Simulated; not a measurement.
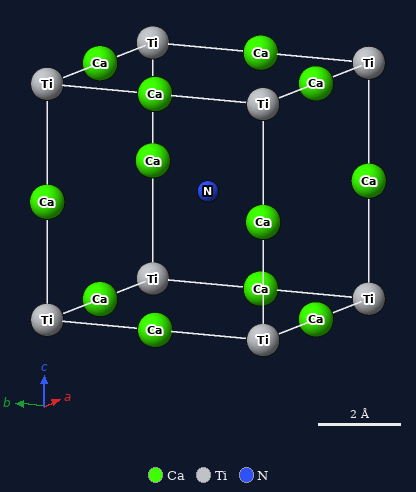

The input geometry (ball-and-stick view of the cell of the calculation, seen at an oblique angle).

# Ca$_{3}$TiN: geometry relaxation (part 1 of 2)

- system: Ca$_{3}$TiN (5 atoms in the cell)
- method: DFT PBE, scalar-relativistic, plane waves, PAW, spin-polarised

The structure was made by a generator, so it may or may not be a known phase. Figures and captions count atoms from 1; the log counts them from 0 in places.

The input
```yaml
crystal:
  lattice:
    - [5.8696634682, 0.0, 0.0]
    - [0.0, 5.8696634682, 0.0]
    - [0.0, 0.0, 5.8696634682]
  atoms:
    - { symbol: Ca, position: [0.0, 0.0, 0.5], spin: -0.23 }
    - { symbol: Ca, position: [0.5, 0.0, 0.0], spin: -0.23 }
    - { symbol: Ca, position: [0.0, 0.5, 0.0], spin: -0.23 }
    - { symbol: Ti, position: [0.0, 0.0, 0.0], spin: -2.43 }
    - { symbol: "N", position: [0.5, 0.5, 0.5], spin: -2.31 }
basis:
  ecutwfc: 420
kpoints:
  mp_grid: { grid: [6, 6, 6] }
hamiltonian:
  xc: pbe
scf:
  occupations: { method: gaussian, width: 0.1 }
output:
  forces: true
  stress: true
  eigenvalues: true
  populations: true
magnetization:
  spin_polarized: true
relax:
  adjacent_minimum: "off"
  f_tol: 0.01
  max_steps: 80
  cell: { stress_tol: 0.05 }
```

Hardware: 1 thread of AMD EPYC (Zen 5), 32 GiB of memory available, shared host.

Launch command:
```bash
dft run input.yaml --threads 1 --pin off --max-ram 2560MiB --backend cpu --events-out ev --progress --plain --runs-dir out
```

Output
```
Warning: where an SCF of this run starts from atoms to list the orders of its open shells, Ti (site 3, from 0) starts with -2.00 μB on its 3d shell, in the place of the -2.43 μB that the deck gives it: its open shells can hold no more by Hund's first rule. To start from spheres of the given moment, type scf.initial_density.shell_occupations: []
Engine: dft, x86_64-unknown-linux-gnu
Pseudopotentials: kind: paw
Pseudopotential: Ca, paw, valence charge 10, recommended cutoff 420 eV (normal), Ca.paw
Pseudopotential: Ti, paw, valence charge 12, recommended cutoff 420 eV (normal), Ti.paw
Pseudopotential: N, paw, valence charge 5, recommended cutoff 420 eV (normal), N.paw
Functional definition: PBE
  parameter kappa = 0.804
  parameter beta = 0.06672455060314922
  exchange = pbe_x(kappa = kappa, mu = beta*pi^2/3)
  correlation = pbe_c(beta = beta)
Crystal: 5 atoms, lattice volume = 202.227 Å³
Basis set: ecut = 420 eV, 3911 PW (Γ), exchange–correlation on 80×80×80 points (8 copies of the dense FFT grid, shifted against one another)
Bands: 32, of which v1, the nominal top of the filled ones, is band 24 counted from 1 (23 counted from 0)
Symmetry: 48 space group operations
Space group: Pm-3m (ITA 221), of the structure as read, at distance tolerance 5.9e-5 Å
Magnetic group: BNS 221.92 (UNI 1594), of the structure as read, at distance tolerance 5.9e-5 Å
k-points: 20 of 216
Non-local potential: Ca, projectors of the file, l = 0: 3, l = 1: 2, l = 2: 2
Non-local potential: Ti, projectors of the file, l = 0: 3, l = 1: 2, l = 2: 3, l = 3: 1
Non-local potential: N, projectors of the file, l = 0: 2, l = 1: 2, l = 2: 1
PAW form: soft (Blöchl's): semilocal exchange-correlation on the pseudo side does not see the compensation charge
PAW one-centre angular grid: Ca, 110 points (default); XC on 64 Gauss nodes
PAW one-centre angular grid: Ti, 590 points (default); XC on 64 Gauss nodes
PAW one-centre angular grid: N, 110 points (default); XC on 64 Gauss nodes
Starting moments: Σ|m| = 5.43 μB on 5 of 5 sites
Initial wavefunctions: pseudopotential atomic-orbital guess
Functional: x = pbe(κ = 0.804, μ = 0.2195149727645171), c = pbe(β = 0.06672455060314922)
SCF iter   1: F=—  HF=-8318.192297 eV  |F-HF|=—  |Δ(HF+E_count)|=         —  Δρ=9.40e-2 (↑3.63e-2 ↓9.40e-2)  dr2=9.18e1  dr2_m=2.12e0  M=-3.929 μB ∫|m|=3.929 μB  β_m=0.30  ethr=3.10e-3  ⟨swp⟩=11.3  Hψ=8014  notcnv=0
Mixer restart at iter 1: flushing history
preconditioner: auto → Kerker (q_TF=auto, 2.139 Å⁻¹)  [metal: Δε(μ)=0.002 eV  Ē_g=3.187 eV  σ=0.100 eV  W_gap=0.01  n_scr=26 (ndim 8)  ℏωp=10.1 eV  f_vac=0.000  D(μ)=15.12/eV (n_scr^D=170)]
spin=Collinear: Kerker preconditioning applied to the charge; magnetization (m = ρ↑ − ρ↓) channel mixes plain (no charge-response kernel on spin).
SCF iter   2: F=—  HF=-8325.935847 eV  |F-HF|=—  |Δ(HF+E_count)|=    7.74e0  Δρ=2.48e-2 (↑2.48e-2 ↓1.76e-2)  dr2=1.30e1  dr2_m=3.38e-1  M=-5.280 μB ∫|m|=5.280 μB  β_m=0.34  ethr=3.10e-3  ⟨swp⟩=5.6  Hψ=4770  notcnv=0  defer=70
SCF iter   3: F=—  HF=-8325.386668 eV  |F-HF|=—  |Δ(HF+E_count)|=   5.49e-1  Δρ=1.86e-2 (↑1.44e-2 ↓1.86e-2)  dr2=5.41e0  dr2_m=2.82e-1  M=-5.810 μB ∫|m|=5.810 μB  β_m=0.58  ethr=3.10e-3  ⟨swp⟩=4.0  Hψ=2555  notcnv=0  defer=66
SCF iter   4: F=—  HF=-8325.394897 eV  |F-HF|=—  |Δ(HF+E_count)|=   8.23e-3  Δρ=1.32e-2 (↑1.32e-2 ↓5.66e-3)  dr2=7.22e-1  dr2_m=8.44e-2  M=-6.153 μB ∫|m|=6.245 μB  β_m=0.63  ethr=3.10e-3  ⟨swp⟩=4.8  Hψ=3155  notcnv=0  defer=57
SCF iter   5: F=—  HF=-8325.732985 eV  |F-HF|=—  |Δ(HF+E_count)|=   3.38e-1  Δρ=7.15e-3 (↑7.15e-3 ↓3.08e-3)  dr2=3.04e-1  dr2_m=2.38e-2  M=-6.165 μB ∫|m|=6.297 μB  β_m=0.81  ethr=1.54e-3  ⟨swp⟩=3.0  Hψ=2221  notcnv=0  defer=55
SCF iter   6: F=—  HF=-8325.844299 eV  |F-HF|=—  |Δ(HF+E_count)|=   1.11e-1  Δρ=4.54e-3 (↑1.16e-3 ↓4.54e-3)  dr2=7.52e-2  dr2_m=1.25e-2  M=-6.207 μB ∫|m|=6.400 μB  β_m=0.91  ethr=6.47e-4  ⟨swp⟩=3.4  Hψ=2265  notcnv=0  defer=58
SCF iter   7: F=—  HF=-8325.874819 eV  |F-HF|=—  |Δ(HF+E_count)|=         —  Δρ=1.22e-3 (↑9.30e-4 ↓1.22e-3)  dr2=4.14e-3  dr2_m=1.38e-3  M=-6.425 μB ∫|m|=6.644 μB  β_m=0.91  ethr=1.60e-4  ⟨swp⟩=2.5  Hψ=2084  notcnv=0  defer=56
Mixer restart at iter 7: flushing history
SCF iter   8: F=—  HF=-8325.875393 eV  |F-HF|=—  |Δ(HF+E_count)|=   5.74e-4  Δρ=1.17e-3 (↑5.44e-4 ↓1.17e-3)  dr2=2.50e-3  dr2_m=9.33e-4  M=-6.453 μB ∫|m|=6.673 μB  β_m=0.95  ethr=8.81e-6  ⟨swp⟩=2.7  Hψ=2283  notcnv=0  defer=56
SCF iter   9: F=—  HF=-8325.876215 eV  |F-HF|=—  |Δ(HF+E_count)|=   8.21e-4  Δρ=1.02e-3 (↑2.19e-4 ↓1.02e-3)  dr2=3.18e-3  dr2_m=5.03e-4  M=-6.471 μB ∫|m|=6.693 μB  β_m=0.76  ethr=5.31e-6  ⟨swp⟩=2.5  Hψ=2502  notcnv=0  defer=56
SCF iter  10: F=—  HF=-8325.876495 eV  |F-HF|=—  |Δ(HF+E_count)|=   2.80e-4  Δρ=1.53e-4 (↑7.39e-5 ↓1.53e-4)  dr2=1.67e-4  dr2_m=1.59e-5  M=-6.475 μB ∫|m|=6.697 μB  β_m=0.88  ethr=5.31e-6  ⟨swp⟩=2.1  Hψ=2133  notcnv=0  defer=56
SCF iter  11: F=—  HF=-8325.876501 eV  |F-HF|=—  |Δ(HF+E_count)|=   6.20e-6  Δρ=8.96e-5 (↑8.96e-5 ↓4.90e-5)  dr2=2.50e-5  dr2_m=7.23e-6  M=-6.470 μB ∫|m|=6.693 μB  β_m=0.94  ethr=3.56e-7  ⟨swp⟩=2.0  Hψ=1529  notcnv=0  defer=56
SCF iter  12: F=—  HF=-8325.876511 eV  |F-HF|=—  |Δ(HF+E_count)|=   1.05e-5  Δρ=3.69e-5 (↑2.57e-5 ↓3.69e-5)  dr2=6.16e-6  dr2_m=1.12e-6  M=-6.468 μB ∫|m|=6.692 μB  β_m=0.97  ethr=5.31e-8  ⟨swp⟩=2.1  Hψ=1564  notcnv=0  defer=56
SCF iter  13: F=—  HF=-8325.876513 eV  |F-HF|=—  |Δ(HF+E_count)|=   1.48e-6  Δρ=2.61e-5 (↑7.56e-6 ↓2.61e-5)  dr2=4.18e-6  dr2_m=2.31e-7  M=-6.468 μB ∫|m|=6.692 μB  β_m=0.98  ethr=1.31e-8  ⟨swp⟩=2.2  Hψ=2089  notcnv=0  defer=56
SCF iter  14: F=—  HF=-8325.876513 eV  |F-HF|=—  |Δ(HF+E_count)|=   5.85e-7  Δρ=6.66e-6 (↑5.08e-6 ↓6.66e-6)  dr2=5.55e-7  dr2_m=1.78e-8  M=-6.467 μB ∫|m|=6.692 μB  β_m=0.93  ethr=8.88e-9  ⟨swp⟩=2.0  Hψ=1517  notcnv=0  defer=56
SCF iter  15: F=—  HF=-8325.876514 eV  |F-HF|=—  |Δ(HF+E_count)|=   8.85e-8  Δρ=4.73e-6 (↑1.51e-6 ↓4.73e-6)  dr2=7.76e-8  dr2_m=1.06e-8  M=-6.467 μB ∫|m|=6.691 μB  β_m=0.97  ethr=1.18e-9  ⟨swp⟩=2.1  Hψ=1560  notcnv=0  defer=56
iter 16 did not close the SCF: its close was put off until two iterations running show no level that it waits for move by more than its bar (scf_convergence_deferred on its scf_iter line)
SCF iter  16: F=-8325.876514 eV  HF=-8325.876514 eV  |F-HF|=6.69e-9  |Δ(HF+E_count)|=   2.55e-8  Δρ=1.44e-6 (↑7.33e-7 ↓1.44e-6)  dr2=1.05e-8  dr2_m=7.86e-10  M=-6.467 μB ∫|m|=6.691 μB  β_m=0.96  ethr=1.65e-10  ⟨swp⟩=10.8  Hψ=6652  notcnv=0
iter 17 did not close the SCF: its close was put off until two iterations running show no level that it waits for move by more than its bar (scf_convergence_deferred on its scf_iter line)
SCF iter  17: F=-8325.876514 eV  HF=-8325.876514 eV  |F-HF|=1.06e-10  |Δ(HF+E_count)|=   1.40e-9  Δρ=3.54e-7 (↑2.43e-7 ↓3.54e-7)  dr2=5.02e-10  dr2_m=8.80e-11  M=-6.467 μB ∫|m|=6.691 μB  β_m=0.98  ethr=2.24e-11  ⟨swp⟩=1.9  Hψ=3589  notcnv=0
SCF iter  18: F=-8325.876514 eV  HF=-8325.876514 eV  |F-HF|=1.71e-10  |Δ(HF+E_count)|=  3.97e-10  Δρ=1.71e-7 (↑7.89e-8 ↓1.71e-7)  dr2=2.13e-10  dr2_m=1.12e-11  M=-6.467 μB ∫|m|=6.691 μB  ethr=1.07e-12  ⟨swp⟩=1.0  Hψ=3286  notcnv=0
SCF 1 converged in 18 iterations: F = -8325.876514 eV  dr2 = 2.13e-10
  greatest PAW one-centre occupation: 0.999 electrons in one spin orbital (limit 2), on the Ti atom at site 3 (counted from 0), in its partial waves of l = 0
relax step   1: F+E_penalty+E_count = -8325.87651361 eV  Δ(F+E_penalty+E_count) = +0.000e0 eV  max|allowed force component| = 6.542e-29 eV/Å  Δτ_max = 0.0000 Å  P = +0.090 GPa  Ω = 202.227 Å³  (18 SCF iters, dr2 threshold 1.00e-7 eV, accepted)
Crystal: 5 atoms, lattice volume = 202.844 Å³
Initial density: handed on by an earlier stage of this run
Starting moments: Σ|m| = 5.43 μB on 5 of 5 sites; this step starts from the density that it was given
Initial wavefunctions: those handed on with the density
iter 1 solved again at ethr=4.27e-7 eV; its pass at ethr=3.10e-3 eV (dr2=2.01e-4 eV) is discarded
SCF iter   1: F=—  HF=-8325.876560 eV  |F-HF|=—  |Δ(HF+E_count)|=         —  Δρ=1.41e-4 (↑6.96e-5 ↓1.41e-4)  dr2=1.76e-4  dr2_m=9.27e-6  M=-6.476 μB ∫|m|=6.700 μB  β_m=0.65  ethr=4.27e-7  ⟨swp⟩=2.5  Hψ=6668  notcnv=0
preconditioner: auto → Kerker (q_TF=auto, 1.600 Å⁻¹)  [metal: Δε(μ)=0.015 eV  Ē_g=2.456 eV  σ=0.100 eV  W_gap=0.08  n_scr=18 (ndim 8)  ℏωp=9.4 eV  f_vac=0.000  D(μ)=6.48/eV (n_scr^D=56)]
spin=Collinear: Kerker preconditioning applied to the charge; magnetization (m = ρ↑ − ρ↓) channel mixes plain (no charge-response kernel on spin).
SCF iter   2: F=—  HF=-8325.876584 eV  |F-HF|=—  |Δ(HF+E_count)|=   2.37e-5  Δρ=6.70e-5 (↑6.70e-5 ↓5.47e-5)  dr2=3.34e-5  dr2_m=2.20e-6  M=-6.477 μB ∫|m|=6.701 μB  β_m=0.48  ethr=3.74e-7  ⟨swp⟩=2.0  Hψ=1595  notcnv=0
SCF iter   3: F=—  HF=-8325.876594 eV  |F-HF|=—  |Δ(HF+E_count)|=   1.04e-5  Δρ=4.61e-5 (↑4.61e-5 ↓3.31e-5)  dr2=9.41e-6  dr2_m=2.19e-6  M=-6.478 μB ∫|m|=6.701 μB  β_m=0.74  ethr=7.11e-8  ⟨swp⟩=2.0  Hψ=1531  notcnv=0
SCF iter   4: F=—  HF=-8325.876601 eV  |F-HF|=—  |Δ(HF+E_count)|=   6.76e-6  Δρ=2.41e-5 (↑2.41e-5 ↓1.94e-5)  dr2=1.83e-6  dr2_m=7.18e-7  M=-6.479 μB ∫|m|=6.701 μB  β_m=0.87  ethr=2.00e-8  ⟨swp⟩=2.0  Hψ=1592  notcnv=0
SCF iter   5: F=—  HF=-8325.876601 eV  |F-HF|=—  |Δ(HF+E_count)|=   2.48e-7  Δρ=9.88e-6 (↑9.88e-6 ↓7.95e-6)  dr2=1.06e-6  dr2_m=3.58e-8  M=-6.478 μB ∫|m|=6.700 μB  β_m=0.83  ethr=3.89e-9  ⟨swp⟩=2.0  Hψ=1575  notcnv=0
SCF iter   6: F=—  HF=-8325.876601 eV  |F-HF|=—  |Δ(HF+E_count)|=   5.01e-7  Δρ=7.43e-6 (↑7.43e-6 ↓4.48e-6)  dr2=4.30e-7  dr2_m=2.92e-8  M=-6.477 μB ∫|m|=6.700 μB  β_m=0.91  ethr=2.26e-9  ⟨swp⟩=1.9  Hψ=1487  notcnv=0
SCF iter   7: F=—  HF=-8325.876601 eV  |F-HF|=—  |Δ(HF+E_count)|=   6.24e-8  Δρ=3.88e-6 (↑3.27e-6 ↓3.88e-6)  dr2=1.16e-7  dr2_m=1.17e-8  M=-6.477 μB ∫|m|=6.700 μB  β_m=0.87  ethr=9.15e-10  ⟨swp⟩=1.9  Hψ=1495  notcnv=0
SCF iter   8: F=—  HF=-8325.876601 eV  |F-HF|=—  |Δ(HF+E_count)|=   3.77e-8  Δρ=5.91e-7 (↑5.91e-7 ↓4.50e-7)  dr2=2.47e-9  dr2_m=2.69e-10  M=-6.477 μB ∫|m|=6.700 μB  β_m=0.94  ethr=2.47e-10  ⟨swp⟩=2.1  Hψ=2077  notcnv=0
SCF iter   9: F=-8325.876601 eV  HF=-8325.876601 eV  |F-HF|=4.17e-10  |Δ(HF+E_count)|=   1.02e-9  Δρ=4.32e-7 (↑1.46e-7 ↓4.32e-7)  dr2=5.68e-10  dr2_m=1.13e-10  M=-6.477 μB ∫|m|=6.700 μB  ethr=5.25e-12  ⟨swp⟩=1.8  Hψ=3393  notcnv=0
SCF 2 converged in 9 iterations: F = -8325.876601 eV  dr2 = 5.68e-10
relax step   2: F+E_penalty+E_count = -8325.87660122 eV  Δ(F+E_penalty+E_count) = -8.760e-5 eV  max|allowed force component| = 9.138e-30 eV/Å  Δτ_max = 0.0000 Å  P = +0.057 GPa  Ω = 202.844 Å³  energy of the carried Pulay correction = -1.953e-4 eV  (9 SCF iters, dr2 threshold 2.01e-8 eV, accepted)
Crystal: 5 atoms, lattice volume = 203.948 Å³
iter 1 solved again at ethr=1.49e-6 eV; its pass at ethr=3.10e-3 eV (dr2=7.00e-4 eV) is discarded
SCF iter   1: F=—  HF=-8325.876300 eV  |F-HF|=—  |Δ(HF+E_count)|=         —  Δρ=2.38e-4 (↑1.28e-4 ↓2.38e-4)  dr2=6.32e-4  dr2_m=2.23e-5  M=-6.492 μB ∫|m|=6.714 μB  β_m=0.65  ethr=1.49e-6  ⟨swp⟩=2.5  Hψ=6671  notcnv=0
preconditioner: auto → Kerker (q_TF=auto, 1.599 Å⁻¹)  [metal: Δε(μ)=0.011 eV  Ē_g=2.454 eV  σ=0.100 eV  W_gap=0.06  n_scr=18 (ndim 8)  ℏωp=9.4 eV  f_vac=0.000  D(μ)=6.41/eV (n_scr^D=32)]
spin=Collinear: Kerker preconditioning applied to the charge; magnetization (m = ρ↑ − ρ↓) channel mixes plain (no charge-response kernel on spin).
SCF iter   2: F=—  HF=-8325.876404 eV  |F-HF|=—  |Δ(HF+E_count)|=   1.04e-4  Δρ=1.24e-4 (↑1.24e-4 ↓1.12e-4)  dr2=1.09e-4  dr2_m=8.63e-6  M=-6.495 μB ∫|m|=6.716 μB  β_m=0.47  ethr=1.34e-6  ⟨swp⟩=2.0  Hψ=1596  notcnv=0
SCF iter   3: F=—  HF=-8325.876429 eV  |F-HF|=—  |Δ(HF+E_count)|=   2.55e-5  Δρ=8.92e-5 (↑8.92e-5 ↓6.07e-5)  dr2=3.00e-5  dr2_m=8.10e-6  M=-6.496 μB ∫|m|=6.716 μB  β_m=0.73  ethr=2.32e-7  ⟨swp⟩=2.0  Hψ=1476  notcnv=0
SCF iter   4: F=—  HF=-8325.876450 eV  |F-HF|=—  |Δ(HF+E_count)|=   2.06e-5  Δρ=4.28e-5 (↑4.28e-5 ↓4.15e-5)  dr2=6.06e-6  dr2_m=2.64e-6  M=-6.498 μB ∫|m|=6.717 μB  β_m=0.86  ethr=6.39e-8  ⟨swp⟩=2.0  Hψ=1592  notcnv=0
SCF iter   5: F=—  HF=-8325.876448 eV  |F-HF|=—  |Δ(HF+E_count)|=   2.08e-6  Δρ=2.86e-5 (↑1.19e-5 ↓2.86e-5)  dr2=3.76e-6  dr2_m=2.82e-7  M=-6.496 μB ∫|m|=6.716 μB  β_m=0.71  ethr=1.29e-8  ⟨swp⟩=2.0  Hψ=2246  notcnv=0
SCF iter   6: F=—  HF=-8325.876450 eV  |F-HF|=—  |Δ(HF+E_count)|=   1.78e-6  Δρ=1.23e-5 (↑1.23e-5 ↓7.39e-6)  dr2=1.09e-6  dr2_m=8.19e-8  M=-6.496 μB ∫|m|=6.715 μB  β_m=0.86  ethr=8.01e-9  ⟨swp⟩=2.1  Hψ=2066  notcnv=0
SCF iter   7: F=—  HF=-8325.876450 eV  |F-HF|=—  |Δ(HF+E_count)|=   5.66e-7  Δρ=5.51e-6 (↑2.39e-6 ↓5.51e-6)  dr2=2.44e-8  dr2_m=2.19e-8  M=-6.496 μB ∫|m|=6.715 μB  β_m=0.93  ethr=2.31e-9  ⟨swp⟩=2.0  Hψ=1598  notcnv=0
SCF iter   8: F=—  HF=-8325.876450 eV  |F-HF|=—  |Δ(HF+E_count)|=   3.88e-8  Δρ=5.32e-7 (↑5.32e-7 ↓4.48e-7)  dr2=5.76e-10  dr2_m=3.78e-10  M=-6.495 μB ∫|m|=6.715 μB  β_m=0.96  ethr=5.19e-11  ⟨swp⟩=2.0  Hψ=2268  notcnv=0
SCF iter   9: F=-8325.876450 eV  HF=-8325.876450 eV  |F-HF|=1.79e-9  |Δ(HF+E_count)|=   1.28e-9  Δρ=6.61e-7 (↑3.14e-7 ↓6.61e-7)  dr2=2.23e-9  dr2_m=2.88e-10  M=-6.495 μB ∫|m|=6.715 μB  ethr=1.23e-12  ⟨swp⟩=1.2  Hψ=3963  notcnv=0
SCF 3 converged in 9 iterations: F = -8325.876450 eV  dr2 = 2.23e-9
relax step   3: F+E_penalty+E_count = -8325.87645035 eV  Δ(F+E_penalty+E_count) = +1.509e-4 eV  max|allowed force component| = 7.915e-30 eV/Å  Δτ_max = 0.0000 Å  P = -0.000 GPa  Ω = 203.948 Å³  energy of the carried Pulay correction = -5.431e-4 eV  (9 SCF iters, dr2 threshold 8.21e-9 eV, accepted)
Initial wavefunctions: pseudopotential atomic-orbital guess (no wavefunctions were taken with the density)
iter 1 solved again at ethr=2.91e-6 eV; its pass at ethr=3.10e-3 eV (dr2=1.37e-3 eV) is discarded
```

Run time: the PBE cell relaxation behind this (5 atoms in its input) took 27 s (wall time) on one thread of AMD EPYC 9R45 (Zen 5). The machine was shared, so the time is rough. The program was a development build.
